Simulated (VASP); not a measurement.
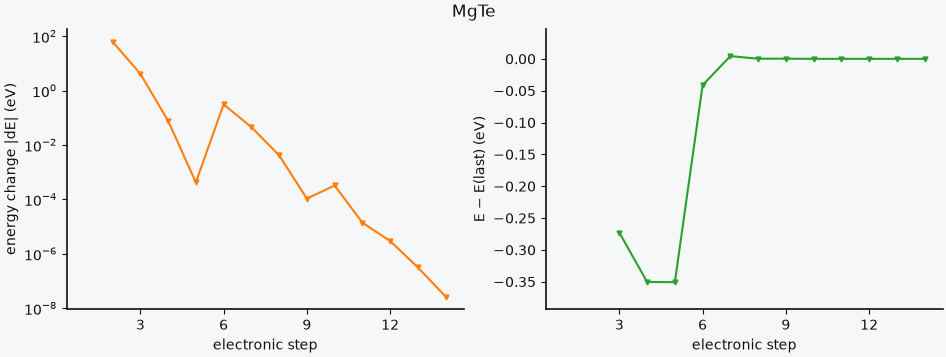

The plot shows the electronic steps of a calculation: energy change |dE|, free energy less its last value. The first two energies lie far off the scale and aren't drawn.

MgTe (4 atoms in the cell), run with VASP.

INCAR
```
ENCUT = 520.000000
SIGMA = 0.020000
EDIFF = 1.00e-07
GGA = PE
PREC = Accurate
IBRION = -1
ISIF = 2
ISMEAR = -1
NBANDS = 16
NELM = 120
NSW = 0
LASPH = .TRUE.
LCHARG = .FALSE.
LWAVE = .FALSE.
LREAL = .FALSE.
IVDW = 21
```

KPOINTS
```
KPOINTS created by Atomic Simulation Environment
0
Gamma
6 6 4
0 0 0
```

POSCAR
```
Mg Te
 1.0000000000000000
     4.4375599846110374    0.0000000000000000    0.0000000000000000
    -2.2187799923055187    3.8430396774904412    0.0000000000000000
     0.0000000000000000    0.0000000000000000    7.2269635646000001
 Mg  Te
   2   2
Cartesian
  0.0000000000000000  2.5620264516602935 -0.0043943602543295
  2.2187799923055187  1.2810132258301468  3.6090874220456706
  0.0000000000000000  2.5620264516602935  2.7145056969793293
  2.2187799923055187  1.2810132258301468  6.3279874792793303
```

How did this run end?

Answer. It converged, after 14 steps. The energy change falls unevenly and jumps up by a factor of two or more twice on the way down, most sharply at step 6 (by about 3 orders of magnitude). The jump at step 6 comes where the charge density, held fixed for the first 5 steps, starts to be updated.

The VASP run behind this (4 atoms in its input) took 3 min of wall time on one MPI rank of Intel Xeon Platinum 8488C. Launch command: `mpirun -np 1 vasp_std`. The host was shared with other jobs, which can slow a run.
